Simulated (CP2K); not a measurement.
**SnCNCl2OF (SMILES O=C=[N][Sn]([F])([Cl])[Cl]) at GFN1-xTB**

What is the vertical electron affinity of SnCNCl2OF at GFN1-xTB? 

The results are computed with CP2K 2026.2.

2 further runs of the same task are left out: 1 that didn't finish, 1 set aside as unsound or not needed.

## Step 1: Starting point

SnCNCl2OF: 7 atoms, total charge 0, spin state singlet. As SMILES, `O=C=[N][Sn]([F])([Cl])[Cl]`. Geometry: a GFN2-xTB relaxation, a rough one for these elements and not checked as a minimum. This is one conformer, not always the lowest.

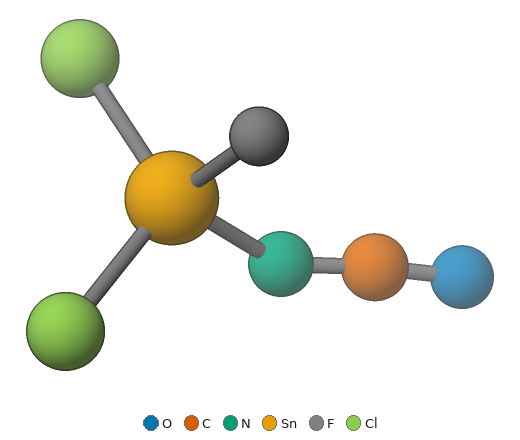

The structure, seen from a chosen angle (oxygen blue, carbon orange, nitrogen teal, tin amber, fluorine grey, chlorine green).

## Step 2: The energy at GFN1-xTB

calc.inp

```
&FORCE_EVAL
 METHOD Quickstep
 &DFT
  &QS
   METHOD XTB
   EPS_DEFAULT 1.0E-10
   &XTB
    GFN_TYPE 1
    CHECK_ATOMIC_CHARGES F
   &END XTB
  &END QS
  &POISSON
   PERIODIC NONE
   POISSON_SOLVER ANALYTIC
  &END POISSON
  &SCF
   SCF_GUESS ATOMIC
   EPS_SCF 1.0E-07
   MAX_SCF 50
   &OT
    MINIMIZER DIIS
    PRECONDITIONER FULL_ALL
   &END OT
   &OUTER_SCF
    EPS_SCF 1.0E-07
    MAX_SCF 10
   &END OUTER_SCF
  &END SCF
  &PRINT
   &MOMENTS
    PERIODIC F
    REFERENCE COM
    MAX_MOMENT 1
   &END MOMENTS
   &MO_CUBES
    NLUMO 1
    NHOMO -1
    WRITE_CUBE F
   &END MO_CUBES
   &HIRSHFELD OFF
   &END HIRSHFELD
  &END PRINT
 &END DFT
 &SUBSYS
  &CELL
   ABC 16.4 15.8 16.1
   PERIODIC NONE
  &END CELL
  &COORD
   O      5.983010     8.094895     6.009765
   C      6.714000     7.962335     6.886875
   N      7.371560     7.771085     7.868795
   Sn     9.182150     7.977125     8.716525
   F     10.416990     8.323125     7.219685
   Cl     9.251860     9.779955    10.090235
   Cl     9.787760     6.020045     9.675955
  &END COORD
 &END SUBSYS
&END FORCE_EVAL

&GLOBAL
 PROJECT calc
 RUN_TYPE ENERGY
 PRINT_LEVEL MEDIUM
&END GLOBAL
```

Started as:

```
$ OMP_NUM_THREADS=1 cp2k.psmp -i calc.inp -o calc.out
```

Log:

```text
CP2K| version string:                                       CP2K version 2026.2
[...]
 GLOBAL| Method name                                                        CP2K
[...]
 GLOBAL| Run type                                                         ENERGY
[...]
                             - Atoms:                                          7
[...]
                             - Spherical basis functions:                     43
[...]
 Number of electrons:                                                         40
[...]
     1 OT DIIS     0.15E+00    0.0     0.14394947       -25.8569814093 -2.59E+01
[...]
    21 OT DIIS     0.15E+00    0.0     0.00000008       -26.2086218552 -2.17E-13
  *** SCF run converged in    21 steps ***
[...]
 TB_DIPOLE| Moment [Debye]          0.92651753      -0.46546780       4.20406342
 TB_DIPOLE| Derivative [a.u.]       0.00000000       0.00000000       0.00000000
[...]
 ENERGY| Total FORCE_EVAL ( QS ) energy [hartree]            -26.208621855232536
[...]
```

Wall time 1.7 s (1 thread of Intel Xeon Platinum 8259CL at 2.50GHz (Skylake/Cascade Lake), shared host); peak memory 0.2 GiB.

## Step 3: The doublet anion, same level

run.inp

```
&GLOBAL
  PROJECT run
  RUN_TYPE ENERGY
  PRINT_LEVEL MEDIUM
&END GLOBAL
&FORCE_EVAL
  METHOD QUICKSTEP
  &DFT
    CHARGE -1
    MULTIPLICITY 2
    UKS T
    &QS
      METHOD XTB
      EPS_DEFAULT 1.0E-10
      &XTB
        GFN_TYPE 1
        CHECK_ATOMIC_CHARGES F
      &END XTB
    &END QS
    &POISSON
      PERIODIC NONE
      POISSON_SOLVER ANALYTIC
    &END POISSON
    &SCF
      SCF_GUESS ATOMIC
      EPS_SCF 1.0E-07
      MAX_SCF 50
      &OT
        MINIMIZER DIIS
        PRECONDITIONER FULL_ALL
      &END OT
      &OUTER_SCF
        EPS_SCF 1.0E-07
        MAX_SCF 8
      &END OUTER_SCF
    &END SCF
    &PRINT
      &MOMENTS
        PERIODIC F
        REFERENCE COM
        MAX_MOMENT 1
      &END MOMENTS
      &MO_CUBES
        NLUMO 1
        NHOMO -1
        WRITE_CUBE F
      &END MO_CUBES
      &HIRSHFELD OFF
      &END HIRSHFELD
    &END PRINT
  &END DFT
  &SUBSYS
    &CELL
      ABC 16.4 15.8 16.1
      PERIODIC NONE
    &END CELL
    &COORD
      O      5.983010     8.094895     6.009765
      C      6.714000     7.962335     6.886875
      N      7.371560     7.771085     7.868795
      Sn     9.182150     7.977125     8.716525
      F     10.416990     8.323125     7.219685
      Cl     9.251860     9.779955    10.090235
      Cl     9.787760     6.020045     9.675955
    &END COORD
  &END SUBSYS
&END FORCE_EVAL
```

Started as:

```
$ OMP_NUM_THREADS=1 cp2k.psmp run.inp > run.out
```

Log:

```text
CP2K| version string:                                       CP2K version 2026.2
[...]
 GLOBAL| Method name                                                        CP2K
[...]
 GLOBAL| Run type                                                         ENERGY
[...]
                             - Atoms:                                          7
[...]
                             - Spherical basis functions:                     43
[...]
 Number of electrons:                                                         21
[...]
     1 OT DIIS     0.15E+00    0.1     0.06726721       -26.1662974029 -2.62E+01
[...]
    17 OT DIIS     0.15E+00    0.0     0.00000007       -26.4905722916 -9.51E-12
  *** SCF run converged in    17 steps ***
[...]
 TB_DIPOLE| Moment [Debye]          0.72213150      -0.39196023       2.66826393
 TB_DIPOLE| Derivative [a.u.]       0.00000000       0.00000000       0.00000000
[...]
 ENERGY| Total FORCE_EVAL ( QS ) energy [hartree]            -26.490572291585778
[...]
```

Wall time 2.2 s (1 thread of Intel Xeon Platinum 8259CL at 2.50GHz (Skylake/Cascade Lake), shared host); peak memory 0.2 GiB.

## Step 4: Outcome

At GFN1-xTB:

| quantity | value |
| --- | --- |
| singlet SnCNCl2OF: total energy | -26.20862 Eh |
| singlet SnCNCl2OF: dipole moment (from atomic charges alone) | 4.33 D |
| singlet SnCNCl2OF: HOMO energy | -13.04 eV |
| singlet SnCNCl2OF: dispersion energy | -8.83 kJ/mol |
| doublet anion: total energy | -26.49057 Eh |
| doublet anion: HOMO energy (highest over α and β) | -5.26 eV |
| doublet anion: dispersion energy | -8.83 kJ/mol |
| vertical electron affinity (to the doublet anion) | 7.672 eV |

In words: At fixed nuclei the extra electron is bound by 7.67 eV (177 kcal/mol). A minimal valence basis can't be trusted even for the sign of an electron affinity. No empirical shift is applied, and without it xTB methods put this difference several eV too high. The dipole (singlet SnCNCl2OF) comes from point charges on the atoms alone, without atomic dipoles, so it is partial.
